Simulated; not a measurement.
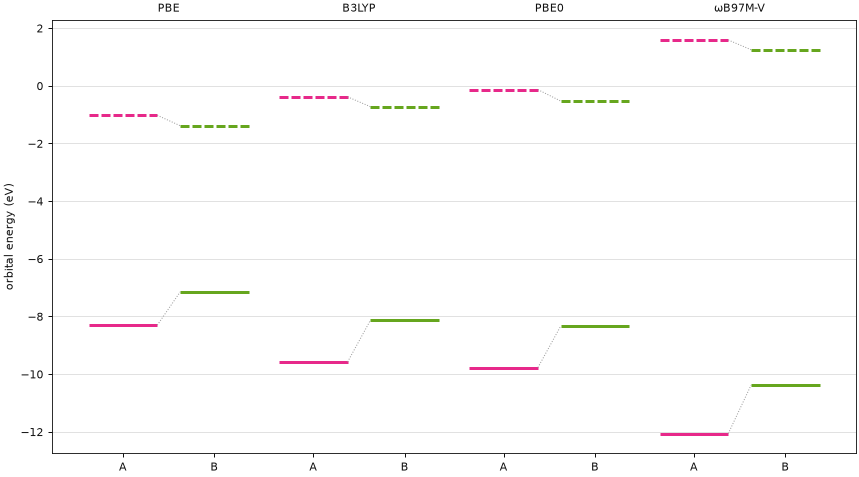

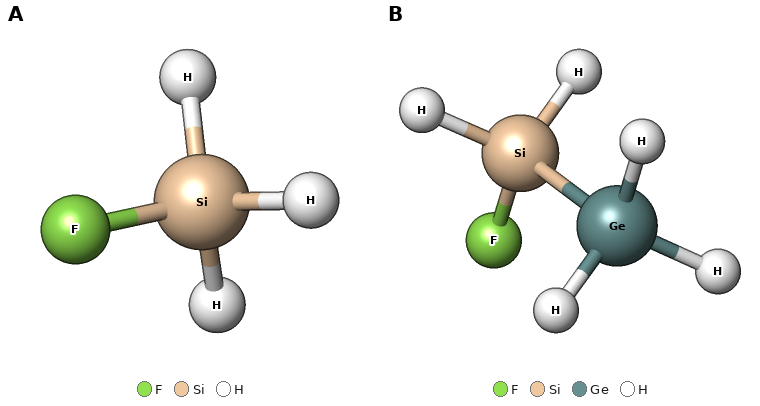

One change: A, SiH₃F (SMILES F[SiH3]), becomes B, GeSiH₅F (SMILES F[SiH2][GeH3]). H on Si is replaced by GeH₃. HOMO (solid) and LUMO (dashed) computed in def2-TZVPP at PBE0-D4/def2-TZVP geometries, both minima by their frequencies, gas phase. Empty levels above zero depend strongly on the basis.

What does the change do to HOMO and LUMO?

PBE: the HOMO rises by 1.15 eV, the LUMO falls by 0.36 eV, and the separation goes from 7.28 to 5.77 eV. B3LYP: the HOMO rises by 1.45 eV, the LUMO falls by 0.34 eV, and the separation goes from 9.19 to 7.41 eV. PBE0: the HOMO rises by 1.44 eV, the LUMO falls by 0.40 eV, and the separation goes from 9.64 to 7.80 eV. ωB97M-V: the HOMO rises by 1.68 eV, the LUMO falls by 0.34 eV, and the separation goes from 13.65 to 11.63 eV.

Do the functionals agree on the effect?

They agree on the direction for both levels; the HOMO shift lies between 1.15 and 1.68 eV and the LUMO shift between −0.40 and −0.34 eV, while the separations themselves differ by up to 6.4 eV between functionals.
